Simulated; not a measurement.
# Be6N: one candidate of a structure search, part 2 of 4

The task: take a trial cell of Be6N to zero force and stress.

DFT PBE, scalar-relativistic, plane waves, PAW.

**4. Rough relaxation on the coarse mesh**

input.yaml

```yaml
crystal:
  lattice:
    - [3.7989474, 0.0, 0.0]
    - [0.0, 3.7989474, 0.0]
    - [0.0, 0.0, 3.7989474]
  atoms:
    - { symbol: Be, position: [0.207, 0.5, 0.5] }
    - { symbol: Be, position: [0.5, 0.207, 0.5] }
    - { symbol: Be, position: [0.793, 0.5, 0.5] }
    - { symbol: Be, position: [0.5, 0.793, 0.5] }
    - { symbol: Be, position: [0.5, 0.5, 0.207] }
    - { symbol: Be, position: [0.5, 0.5, 0.793] }
    - { symbol: "N", position: [0.0, 0.0, 0.0] }
basis:
  ecutwfc: 420
kpoints:
  mp_grid: { grid: [4, 4, 4] }
hamiltonian:
  xc: pbe
scf:
  occupations: { method: gaussian, width: 0.1 }
  lower_state_search: "off"
output:
  forces: true
  stress: true
  eigenvalues: true
relax:
  adjacent_minimum: "off"
  f_tol: 0.04
  max_steps: 70
  cell: { stress_tol: 0.4 }
```

Started as:

```sh
dft run input.yaml --threads 1 --pin off --max-ram 2560MiB --backend cpu --events-out ev --progress --plain --runs-dir out
```

Standard output:

```text
Warning: RAYON_NUM_THREADS=1 ignored (pool sized by the plan → 1); use --threads N
Engine: dft, x86_64-unknown-linux-gnu
Pseudopotentials: kind: paw
Pseudopotential: Be, paw, valence charge 2, recommended cutoff 420 eV (normal), Be.paw
Pseudopotential: N, paw, valence charge 5, recommended cutoff 420 eV (normal), N.paw
Functional definition: PBE
  parameter kappa = 0.804
  parameter beta = 0.06672455060314922
  exchange = pbe_x(kappa = kappa, mu = beta*pi^2/3)
  correlation = pbe_c(beta = beta)
Crystal: 7 atoms, lattice volume = 54.826 Å³
Basis set: ecut = 420 eV, 1045 PW (Γ), exchange–correlation on 54×54×54 points (8 copies of the dense FFT grid, shifted against one another)
Bands: 16, of which v1, the nominal top of the filled ones, is band 9 counted from 1 (8 counted from 0)
Symmetry: 48 space group operations
Space group: Pm-3m (ITA 221), of the structure as read, at distance tolerance 3.8e-5 Å
k-points: 10 of 64
Non-local potential: Be, projectors of the file, l = 0: 2, l = 1: 2, l = 2: 1
Non-local potential: N, projectors of the file, l = 0: 2, l = 1: 2, l = 2: 1
PAW form: soft (Blöchl's): semilocal exchange-correlation on the pseudo side does not see the compensation charge
PAW one-centre angular grid: Be, 110 points (default); XC on 64 Gauss nodes
PAW one-centre angular grid: N, 110 points (default); XC on 64 Gauss nodes
Initial density: superposition of atomic densities (neutral atoms: chi_scale 0, normalization atom), corrected by the library's trained network
Initial wavefunctions: pseudopotential atomic-orbital guess
Functional: x = pbe(κ = 0.804, μ = 0.2195149727645171), c = pbe(β = 0.06672455060314922)
SCF iter   1: F=—  HF=-910.947858 eV  |F-HF|=—  |Δ(HF+E_count)|=         —  Δρ=3.53e-2  dr2=8.55e-1  ethr=1.77e-3  ⟨swp⟩=8.5  Hψ=1139  notcnv=0
preconditioner: auto → none  [insulator: Δε(μ)=0.240 eV  Ē_g=8.137 eV  σ=0.100 eV  W_gap=0.69  n_scr=6 (ndim 8)  ℏωp=20.7 eV  f_vac=0.000  D(μ)=2.18/eV (n_scr^D=18)  ε∞_Penn≈7.5]
SCF iter   2: F=—  HF=-910.842569 eV  |F-HF|=—  |Δ(HF+E_count)|=   1.05e-1  Δρ=1.06e-2  dr2=5.87e-2  ethr=1.77e-3  ⟨swp⟩=1.9  Hψ=260  notcnv=0  defer=1
SCF iter   3: F=—  HF=-910.832956 eV  |F-HF|=—  |Δ(HF+E_count)|=   9.61e-3  Δρ=4.60e-3  dr2=1.59e-2  ethr=3.45e-4  ⟨swp⟩=2.2  Hψ=220  notcnv=0  defer=15
SCF iter   4: F=—  HF=-910.831398 eV  |F-HF|=—  |Δ(HF+E_count)|=   1.56e-3  Δρ=6.56e-4  dr2=1.64e-4  ethr=9.37e-5  ⟨swp⟩=1.0  Hψ=165  notcnv=0  defer=15
SCF iter   5: F=—  HF=-910.831451 eV  |F-HF|=—  |Δ(HF+E_count)|=   5.29e-5  Δρ=3.88e-4  dr2=1.39e-4  ethr=9.66e-7  ⟨swp⟩=2.4  Hψ=221  notcnv=0  defer=15
SCF iter   6: F=—  HF=-910.831445 eV  |F-HF|=—  |Δ(HF+E_count)|=   6.44e-6  Δρ=2.53e-4  dr2=6.03e-5  ethr=8.20e-7  ⟨swp⟩=1.0  Hψ=145  notcnv=0  defer=15
SCF iter   7: F=—  HF=-910.831187 eV  |F-HF|=—  |Δ(HF+E_count)|=   2.58e-4  Δρ=3.31e-5  dr2=1.02e-6  ethr=3.55e-7  ⟨swp⟩=1.0  Hψ=145  notcnv=0  defer=15
SCF iter   8: F=-910.831187 eV  HF=-910.831187 eV  |F-HF|=8.02e-9  |Δ(HF+E_count)|=   7.36e-8  Δρ=3.01e-6  dr2=9.27e-9  ethr=5.88e-10  ⟨swp⟩=7.9  Hψ=717  notcnv=0
SCF 1 converged in 8 iterations: F = -910.831187 eV  dr2 = 9.27e-9
relax step   1: F+E_penalty+E_count = -910.83118654 eV  Δ(F+E_penalty+E_count) = +0.000e0 eV  max|allowed force component| = 8.100e0 eV/Å  Δτ_max = 0.0000 Å  P = +110.070 GPa  Ω = 54.826 Å³  (8 SCF iters, dr2 threshold 1.00e-7 eV, accepted)
Crystal: 7 atoms, lattice volume = 63.278 Å³
Basis set: ecut = 420 eV, 1237 PW (Γ), exchange–correlation on 54×54×54 points (8 copies of the dense FFT grid, shifted against one another)
Initial density: handed on by an earlier stage of this run
Initial wavefunctions: those handed on with the density
SCF iter   1: F=—  HF=-917.953361 eV  |F-HF|=—  |Δ(HF+E_count)|=         —  Δρ=1.20e-1  dr2=1.92e1  ethr=3.10e-3  ⟨swp⟩=6.2  Hψ=869  notcnv=0
preconditioner: auto → none  [metal: Δε(μ)=0.049 eV  Ē_g=7.845 eV  σ=0.100 eV  W_gap=0.27  n_scr=6 (ndim 8)  ℏωp=19.2 eV  f_vac=0.000  D(μ)=5.65/eV (n_scr^D=80)]
SCF iter   2: F=—  HF=-915.964521 eV  |F-HF|=—  |Δ(HF+E_count)|=    1.99e0  Δρ=2.10e-2  dr2=3.49e-1  ethr=3.10e-3  ⟨swp⟩=2.7  Hψ=384  notcnv=0  defer=17
SCF iter   3: F=—  HF=-915.936070 eV  |F-HF|=—  |Δ(HF+E_count)|=   2.85e-2  Δρ=1.19e-2  dr2=1.19e-1  ethr=2.05e-3  ⟨swp⟩=1.2  Hψ=244  notcnv=0  defer=15
SCF iter   4: F=—  HF=-915.931693 eV  |F-HF|=—  |Δ(HF+E_count)|=   4.38e-3  Δρ=2.40e-3  dr2=3.90e-3  ethr=6.99e-4  ⟨swp⟩=1.7  Hψ=160  notcnv=0  defer=15
SCF iter   5: F=—  HF=-915.932309 eV  |F-HF|=—  |Δ(HF+E_count)|=   6.16e-4  Δρ=9.99e-4  dr2=1.41e-3  ethr=2.29e-5  ⟨swp⟩=2.3  Hψ=234  notcnv=0  defer=15
SCF iter   6: F=—  HF=-915.932339 eV  |F-HF|=—  |Δ(HF+E_count)|=   2.99e-5  Δρ=9.17e-4  dr2=1.35e-3  ethr=8.29e-6  ⟨swp⟩=2.3  Hψ=216  notcnv=0  defer=15
SCF iter   7: F=—  HF=-915.932209 eV  |F-HF|=—  |Δ(HF+E_count)|=   1.30e-4  Δρ=4.04e-4  dr2=2.62e-4  ethr=7.97e-6  ⟨swp⟩=1.0  Hψ=145  notcnv=0  defer=15
SCF iter   8: F=—  HF=-915.931258 eV  |F-HF|=—  |Δ(HF+E_count)|=   9.50e-4  Δρ=7.57e-5  dr2=9.11e-6  ethr=1.54e-6  ⟨swp⟩=1.0  Hψ=145  notcnv=0  defer=15
SCF iter   9: F=-915.931258 eV  HF=-915.931258 eV  |F-HF|=4.42e-8  |Δ(HF+E_count)|=   7.50e-7  Δρ=6.56e-6  dr2=5.11e-8  ethr=4.12e-9  ⟨swp⟩=8.2  Hψ=730  notcnv=0
SCF 2 converged in 9 iterations: F = -915.931258 eV  dr2 = 5.11e-8
relax step   2: F+E_penalty+E_count = -915.93125770 eV  Δ(F+E_penalty+E_count) = -5.100e0 eV  max|allowed force component| = 4.827e0 eV/Å  Δτ_max = 0.0109 Å  P = +70.841 GPa  Ω = 63.278 Å³  energy of the carried Pulay correction = -9.782e-3 eV  (9 SCF iters, dr2 threshold 7.00e-7 eV, accepted)
Crystal: 7 atoms, lattice volume = 72.667 Å³
Basis set: ecut = 420 eV, 1365 PW (Γ), exchange–correlation on 54×54×54 points (8 copies of the dense FFT grid, shifted against one another)
SCF iter   1: F=—  HF=-921.529627 eV  |F-HF|=—  |Δ(HF+E_count)|=         —  Δρ=1.08e-1  dr2=1.91e1  ethr=3.10e-3  ⟨swp⟩=6.3  Hψ=853  notcnv=0
preconditioner: auto → Kerker (q_TF=auto, 2.142 Å⁻¹)  [metal: Δε(μ)=0.058 eV  Ē_g=7.280 eV  σ=0.100 eV  W_gap=0.31  n_scr=18 (ndim 8)  ℏωp=18.0 eV  f_vac=0.000  D(μ)=4.09/eV (n_scr^D=32)]
SCF iter   2: F=—  HF=-919.960567 eV  |F-HF|=—  |Δ(HF+E_count)|=    1.57e0  Δρ=3.31e-2  dr2=2.24e0  ethr=3.10e-3  ⟨swp⟩=2.8  Hψ=340  notcnv=0  defer=17
SCF iter   3: F=—  HF=-919.639754 eV  |F-HF|=—  |Δ(HF+E_count)|=   3.21e-1  Δρ=4.67e-3  dr2=4.18e-2  ethr=3.10e-3  ⟨swp⟩=2.1  Hψ=294  notcnv=0  defer=17
SCF iter   4: F=—  HF=-919.638074 eV  |F-HF|=—  |Δ(HF+E_count)|=   1.68e-3  Δρ=4.04e-3  dr2=1.76e-2  ethr=2.46e-4  ⟨swp⟩=1.7  Hψ=229  notcnv=0  defer=15
SCF iter   5: F=—  HF=-919.637523 eV  |F-HF|=—  |Δ(HF+E_count)|=   5.51e-4  Δρ=7.99e-4  dr2=1.51e-3  ethr=1.04e-4  ⟨swp⟩=1.0  Hψ=145  notcnv=0  defer=15
SCF iter   6: F=—  HF=-919.637388 eV  |F-HF|=—  |Δ(HF+E_count)|=   1.34e-4  Δρ=1.18e-3  dr2=1.78e-3  ethr=8.90e-6  ⟨swp⟩=2.8  Hψ=235  notcnv=0  defer=15
SCF iter   7: F=—  HF=-919.637298 eV  |F-HF|=—  |Δ(HF+E_count)|=   9.01e-5  Δρ=5.84e-4  dr2=4.61e-4  ethr=8.90e-6  ⟨swp⟩=1.0  Hψ=155  notcnv=0  defer=15
SCF iter   8: F=—  HF=-919.635779 eV  |F-HF|=—  |Δ(HF+E_count)|=   1.52e-3  Δρ=9.01e-5  dr2=9.11e-6  ethr=2.71e-6  ⟨swp⟩=1.0  Hψ=148  notcnv=0  defer=15
SCF iter   9: F=-919.635778 eV  HF=-919.635778 eV  |F-HF|=1.00e-7  |Δ(HF+E_count)|=   7.29e-7  Δρ=1.38e-5  dr2=1.53e-7  ethr=4.12e-9  ⟨swp⟩=8.4  Hψ=745  notcnv=0
SCF 3 converged in 9 iterations: F = -919.635778 eV  dr2 = 1.53e-7
relax step   3: F+E_penalty+E_count = -919.63577791 eV  Δ(F+E_penalty+E_count) = -3.705e0 eV  max|allowed force component| = 1.194e0 eV/Å  Δτ_max = 0.0259 Å  P = +41.891 GPa  Ω = 72.667 Å³  energy of the carried Pulay correction = -1.914e-2 eV  (9 SCF iters, dr2 threshold 7.00e-7 eV, accepted)
[... from here on, the SCF cycles and remarks between the steps are left out ...]
relax step   4: F+E_penalty+E_count = -921.57428863 eV  Δ(F+E_penalty+E_count) = -1.939e0 eV  max|allowed force component| = 1.782e0 eV/Å  Δτ_max = 0.0173 Å  P = +24.924 GPa  Ω = 83.049 Å³  energy of the carried Pulay correction = -2.804e-2 eV  (8 SCF iters, dr2 threshold 7.00e-7 eV, accepted)
relax step   5: F+E_penalty+E_count = -922.88390976 eV  Δ(F+E_penalty+E_count) = -1.310e0 eV  max|allowed force component| = 5.188e-1 eV/Å  Δτ_max = 0.0113 Å  P = +11.800 GPa  Ω = 94.086 Å³  energy of the carried Pulay correction = -3.618e-2 eV  (9 SCF iters, dr2 threshold 7.00e-7 eV, accepted)
relax step   6: F+E_penalty+E_count = -923.41082011 eV  Δ(F+E_penalty+E_count) = -5.269e-1 eV  max|allowed force component| = 1.047e-1 eV/Å  Δτ_max = 0.0023 Å  P = +2.677 GPa  Ω = 106.337 Å³  energy of the carried Pulay correction = -4.398e-2 eV  (10 SCF iters, dr2 threshold 7.00e-7 eV, accepted)
relax step   7: F+E_penalty+E_count = -923.44651656 eV  Δ(F+E_penalty+E_count) = -3.570e-2 eV  max|allowed force component| = 2.009e-3 eV/Å  Δτ_max = 0.0006 Å  P = -0.213 GPa  Ω = 111.491 Å³  energy of the carried Pulay correction = -4.693e-2 eV  (8 SCF iters, dr2 threshold 7.00e-7 eV, accepted)
relax step   8: F+E_penalty+E_count = -924.25860611 eV  Δ(F+E_penalty+E_count) = -8.121e-1 eV  max|allowed force component| = 1.135e-2 eV/Å  Δτ_max = 0.0000 Å  P = +4.729 GPa  Ω = 111.491 Å³  stress off target by 4.73e0 GPa  SCF on the basis re-selected at this cell (its energy is not comparable with the rows above)  (9 SCF iters)
relax step   9: F+E_penalty+E_count = -924.44022081 eV  Δ(F+E_penalty+E_count) = -1.816e-1 eV  max|allowed force component| = 4.950e-2 eV/Å  Δτ_max = 0.0055 Å  P = +0.821 GPa  Ω = 123.173 Å³  energy of the carried Pulay correction = -9.685e-3 eV  (10 SCF iters, dr2 threshold 7.00e-7 eV, accepted)
relax step  10: F+E_penalty+E_count = -924.44311338 eV  Δ(F+E_penalty+E_count) = -2.893e-3 eV  max|allowed force component| = 2.516e-3 eV/Å  Δτ_max = 0.0003 Å  P = -0.174 GPa  Ω = 126.867 Å³  energy of the carried Pulay correction = -1.422e-2 eV  (7 SCF iters, dr2 threshold 7.00e-7 eV, accepted)
iter 1 solved again at ethr=1.76e-4 eV; its pass at ethr=3.10e-3 eV (dr2=3.00e-2 eV) is discarded
SCF iter   1: F=—  HF=-924.457713 eV  |F-HF|=—  |Δ(HF+E_count)|=         —  Δρ=6.53e-4  dr2=8.01e-4  ethr=1.76e-4  ⟨swp⟩=1.0  Hψ=1239  notcnv=0
eigensolver tolerance schedule: the retry pair's looser diagonalisation over-reported the residual by 36.43 of it (diagonalisation noise at an unbounded share of the residual, at the tolerance the schedule requests for it); recorded, not acted on — ethr = c·dr2/N_el stays at c = 1.0e-1
preconditioner: auto → Kerker (q_TF=auto, 1.952 Å⁻¹)  [metal: Δε(μ)=0.044 eV  Ē_g=5.523 eV  σ=0.100 eV  W_gap=0.24  n_scr=18 (ndim 8)  ℏωp=13.6 eV  f_vac=0.000  D(μ)=7.77/eV (n_scr^D=80)]
SCF iter   2: F=—  HF=-924.457789 eV  |F-HF|=—  |Δ(HF+E_count)|=   7.60e-5  Δρ=2.24e-4  dr2=3.98e-5  ethr=4.71e-6  ⟨swp⟩=1.0  Hψ=160  notcnv=0
SCF iter   3: F=—  HF=-924.457658 eV  |F-HF|=—  |Δ(HF+E_count)|=   1.31e-4  Δρ=1.02e-4  dr2=1.63e-5  ethr=2.34e-7  ⟨swp⟩=2.2  Hψ=241  notcnv=0
SCF iter   4: F=—  HF=-924.457663 eV  |F-HF|=—  |Δ(HF+E_count)|=   5.03e-6  Δρ=3.78e-5  dr2=2.96e-6  ethr=9.57e-8  ⟨swp⟩=1.0  Hψ=160  notcnv=0
SCF iter   5: F=—  HF=-924.457662 eV  |F-HF|=—  |Δ(HF+E_count)|=   1.39e-6  Δρ=8.63e-6  dr2=1.34e-7  ethr=1.74e-8  ⟨swp⟩=1.0  Hψ=160  notcnv=0
SCF iter   6: F=-924.457662 eV  HF=-924.457662 eV  |F-HF|=1.19e-9  |Δ(HF+E_count)|=   2.08e-8  Δρ=1.08e-6  dr2=1.65e-9  ethr=2.64e-11  ⟨swp⟩=3.5  Hψ=652  notcnv=0
SCF 11 converged in 6 iterations: F = -924.457662 eV  dr2 = 1.65e-9
relax step  11: F+E_penalty+E_count = -924.45766155 eV  Δ(F+E_penalty+E_count) = -1.455e-2 eV  max|allowed force component| = 2.448e-3 eV/Å  Δτ_max = 0.0000 Å  P = -0.143 GPa  Ω = 126.867 Å³  stress off target by 1.43e-1 GPa  SCF on the basis re-selected at this cell (its energy is not comparable with the rows above)  (6 SCF iters)
basis re-selected at this cell: Δ(F+E_penalty+E_count) = -1.455e-2 eV, ΔP = +0.031 GPa vs the last step (what re-selecting the basis moved, of the pressure what is left beyond the Pulay correction that the steps carried, after the strain that the cell walked since its last selection, with what the two solves' SCF thresholds leave and, on support functions, any second-order correction that the steps lacked; it is no measure of the basis error at this ecutwfc). This SCF's stress stands 1.43e-1 GPa from its target on what of the cell is left free (relax.cell.stress_tol is 4.00e-1 GPa) and its largest allowed force component is 2.45e-3 eV/Å (relax.f_tol is 4.00e-2 eV/Å): within both
SCF converged after 6 iterations
Free energy (F): -924.457662 eV
Harris-Foulkes:  -924.457662 eV  (|F-HF|=1.19e-9)
Internal energy: -924.418913 eV  (E = F + TS)
E sigma→0 (E₀):  -924.438288 eV
Entropy (-TS):   -0.038748 eV (-5.535 meV/atom)
Fermi energy:    0.413067 eV
--- Per-component energies (eV) ---
  E_band       = -52.837975
  E_kinetic    = 215.964974
  E_local      = -353.024994  (includes V_loc(G=0)·N_el)
  E_nonlocal   = 82.361644
  E_hartree    = 102.312684
  E_xc         = -160.345658
  E_vxc        = -176.613354  (∫ρ·V_xc dr)
  E_paw        = -483.454198  (= ΣΔE_a)
  E_vpaw       = -26.151208  (= ΣTr[D̂ρ^β])
  E_aug_tail   = 0.000072  (compensation charges beyond the density's cutoff)
  E_ewald      = -328.233438
  E_smearing   = -0.038748  (= −TS)
  E_closure    = -0.000000  (closes the sum)
  Σ components = -924.457662   (vs F -924.457662, Δ=0.00e0)
--- Forces (eV/Å), atoms counted from 1 ---
  atom   1  Be     0.00244829    -0.00000000    -0.00000000
  atom   2  Be    -0.00000000     0.00244829    -0.00000000
  atom   3  Be    -0.00244829     0.00000000     0.00000000
  atom   4  Be     0.00000000    -0.00244829     0.00000000
  atom   5  Be     0.00000000    -0.00000000     0.00244829
  atom   6  Be    -0.00000000     0.00000000    -0.00244829
  atom   7  N     -0.00000000     0.00000000     0.00000000
  max |Σ_I F_I| component: 3.73e-17 eV/Å
--- Stress (GPa, compression-positive) ---
       -0.143118      -0.000000      -0.000000
       -0.000000      -0.143118      -0.000000
       -0.000000      -0.000000      -0.143118
  P = ⅓ Tr σ = -0.1431 GPa (-1.431 kbar)
--- Band table (eV; the first three rows and the last of 10) ---
  k-point 0: bands = ["-11.1387", "-6.9811", "-1.9030", "-1.9030", "-1.9030", "-1.8488", "-0.7253", "-0.7253", "0.4882", "0.4882", "0.4882", "2.7156", "2.7156", "2.7156", "4.7642", "4.7642"]
  k-point 1: bands = ["-11.1290", "-6.9189", "-2.9135", "-1.7388", "-1.6862", "-1.6862", "-0.6558", "0.2817", "0.2817", "0.3333", "0.6976", "1.9817", "1.9817", "2.7573", "4.2241", "5.6117"]
  k-point 2: bands = ["-11.1193", "-6.8499", "-3.4114", "-1.8217", "-1.3563", "-1.3563", "-0.5807", "-0.1173", "-0.1173", "0.6818", "1.3869", "1.6119", "1.6119", "2.8005", "3.7992", "6.0266"]
  k-point 9: bands = ["-11.0931", "-6.5103", "-2.8460", "-2.8460", "-2.8460", "-1.0399", "-1.0399", "-1.0399", "1.2953", "1.2953", "1.2953", "1.8168", "1.8168", "1.8168", "6.8081", "7.7786"]
--- Relaxed structure (9 steps of the walk, 9 accepted, 2 SCFs on fresh bases) ---
  F+E_penalty+E_count = -924.45766155 eV   max|allowed force component| = 2.448e-3 eV/Å   (the final SCF, on the basis selected at the relaxed cell)
  cell:  # Å, volume = 126.8668 Å³
    - [5.024768400718776, 1.5407439555097887e-33, 2.5679065925163177e-34]
    - [-5.135813185032628e-34, 5.024768400718776, -1.0271626370065257e-33]
    - [-1.283953296258157e-33, -1.0271626370065257e-33, 5.024768400718776]
  atoms:
    - { symbol: Be, position: [0.19950553569156695, 0.49999999999999994, 0.49999999999999994] }
    - { symbol: Be, position: [0.49999999999999994, 0.19950553569156695, 0.49999999999999994] }
    - { symbol: Be, position: [0.8004944643084329, 0.49999999999999994, 0.49999999999999994] }
    - { symbol: Be, position: [0.49999999999999994, 0.8004944643084329, 0.49999999999999994] }
    - { symbol: Be, position: [0.49999999999999994, 0.49999999999999994, 0.19950553569156695] }
    - { symbol: Be, position: [0.49999999999999994, 0.49999999999999994, 0.8004944643084329] }
    - { symbol: N, position: [1.1741982817805413e-18, -2.1200802309926412e-19, -3.913994272601797e-19] }
```

Run time: 11 s. Hardware: 1 thread of Intel Xeon at 2.60GHz (Ice Lake), shared host; peak memory 0.41 GiB.

Step by step:

| step | energy from step 1 (eV/cell) | largest force component (eV/Å) | pressure (GPa) | volume (Å³) |
| --- | --- | --- | --- | --- |
| 1 | 0.0000 | 8.1004 | 110.07 | 54.83 |
| 2 | -5.1001 | 4.8265 | 70.84 | 63.28 |
| 3 | -8.8046 | 1.1937 | 41.89 | 72.67 |
| 4 | -10.7431 | 1.7821 | 24.92 | 83.05 |
| 5 | -12.0527 | 0.5188 | 11.80 | 94.09 |
| 6 | -12.5796 | 0.1047 | 2.68 | 106.34 |
| 7 | -12.6153 | 0.0020 | -0.21 | 111.49 |
| 8 | -13.4274 | 0.0113 | 4.73 | 111.49 |
| 9 | -13.6090 | 0.0495 | 0.82 | 123.17 |
| 10 | -13.6119 | 0.0025 | -0.17 | 126.87 |
| 11 | -13.6265 | 0.0024 | -0.14 | 126.87 |

Step 1 is the start. Steps 8, 11 each repeat the geometry before them on a plane-wave basis chosen anew, so the energy can jump there without any move.

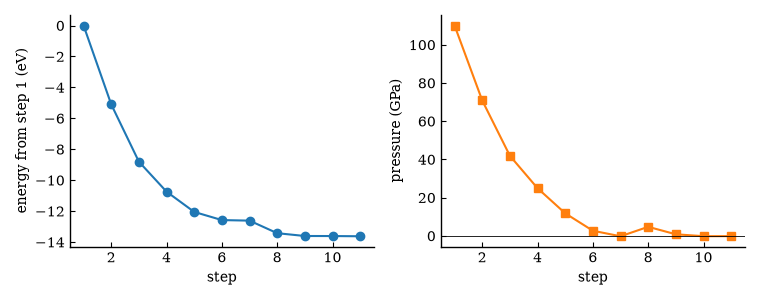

Energy and pressure along the relaxation.

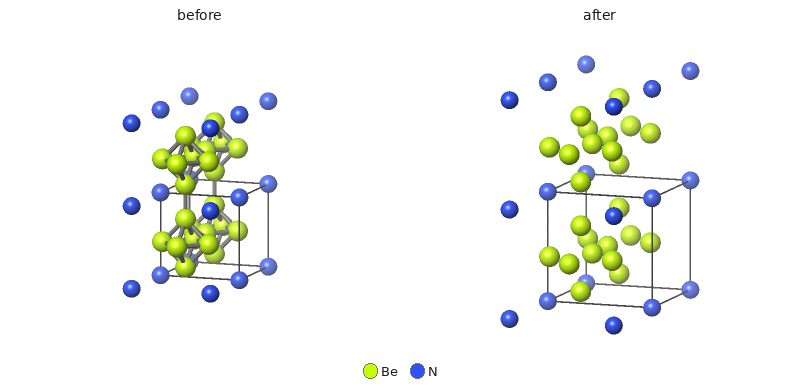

The structure before (left) and after (right) the relaxation, drawn at the same scale.

|  | before | after | change |
| --- | --- | --- | --- |
| a (Å) | 3.799 | 5.025 | +32.3 % |
| b (Å) | 3.799 | 5.025 | +32.3 % |
| c (Å) | 3.799 | 5.025 | +32.3 % |
| volume (Å³/atom) | 7.83 | 18.12 | +131.4 % |
| shortest distance (Å) | 1.573 | 2.005 | +27.5 % |
| space group (0.01 Å) | Pm-3m | Pm-3m | same |

Forces and stress were held to the start's 48 operations: a distortion of lower symmetry was not tested.

**5. Spin check on a coarse mesh**

input.yaml

```yaml
crystal:
  lattice:
    - [5.0247684007, 0.0, 0.0]
    - [0.0, 5.0247684007, 0.0]
    - [0.0, 0.0, 5.0247684007]
  atoms:
    - { symbol: Be, position: [0.1995055357, 0.5, 0.5] }
    - { symbol: Be, position: [0.5, 0.1995055357, 0.5] }
    - { symbol: Be, position: [0.8004944643, 0.5, 0.5] }
    - { symbol: Be, position: [0.5, 0.8004944643, 0.5] }
    - { symbol: Be, position: [0.5, 0.5, 0.1995055357] }
    - { symbol: Be, position: [0.5, 0.5, 0.8004944643] }
    - { symbol: "N", position: [0.0, 0.0, 0.0], spin: 1.0 }
basis:
  ecutwfc: 420
kpoints:
  mp_grid: { grid: [4, 4, 4] }
hamiltonian:
  xc: pbe
scf:
  occupations: { method: gaussian, width: 0.1 }
  lower_state_search: "off"
output:
  forces: true
  stress: true
  eigenvalues: true
  populations: true
magnetization:
  spin_polarized: true
```

Started as:

```sh
dft run input.yaml --threads 1 --pin off --max-ram 2560MiB --backend cpu --events-out ev --progress --plain --runs-dir out
```

Standard output, shortened:

```text
[...]
SCF converged after 18 iterations
Magnetization: 1.3103 μB (9.1552 up, 7.8448 down)
Absolute magnetization: 3.8763 μB (∫|ρ↑−ρ↓|, with the PAW one-centre terms)
Spin contamination: 1.3109 ħ² per cell (⟨S²⟩ above its minimum at these occupations)
[...]
Free energy (F): -925.727782 eV
[...]
E sigma→0 (E₀):  -925.714836 eV
Entropy (-TS):   -0.025891 eV (-3.699 meV/atom)
Fermi energy:    0.740856 eV
[...]
--- Löwdin populations: 7 sites ---
  site symbol       q [e]    m [muB]
     0     Be      1.4087    -0.0384
     1     Be      1.4087    -0.0384
     2     Be      1.4087    -0.0384
     3     Be      1.4087    -0.0384
     4     Be      1.4087    -0.0384
     5     Be      1.4087    -0.0384
     6      N      5.2778     2.6349
  spilling = 0.192337 (of n_electrons = 17.000000)
```

Wall time 4.3 s (1 thread of Intel Xeon at 2.60GHz (Ice Lake), shared host); peak memory 0.42 GiB.

Per atom:

| atom | moment in the atom's sphere (μB) | Löwdin electrons |
| --- | --- | --- |
| Be1 | -0.07 | 1.41 |
| Be2 | -0.07 | 1.41 |
| Be3 | -0.07 | 1.41 |
| Be4 | -0.07 | 1.41 |
| Be5 | -0.07 | 1.41 |
| Be6 | -0.07 | 1.41 |
| N7 | 2.57 | 5.28 |

The Löwdin counts miss 3.27 of the 17 electrons, which the atomic orbitals do not span, so they are no charges.

The same cell is solved with trial moments on N. The largest site moment that stays is 2.57 μB and the cell's total 1.31 μB. The workflow keeps spin only above 0.25 μB on a site, so spin is kept from here on.

(Continued in part 3 of 4.)
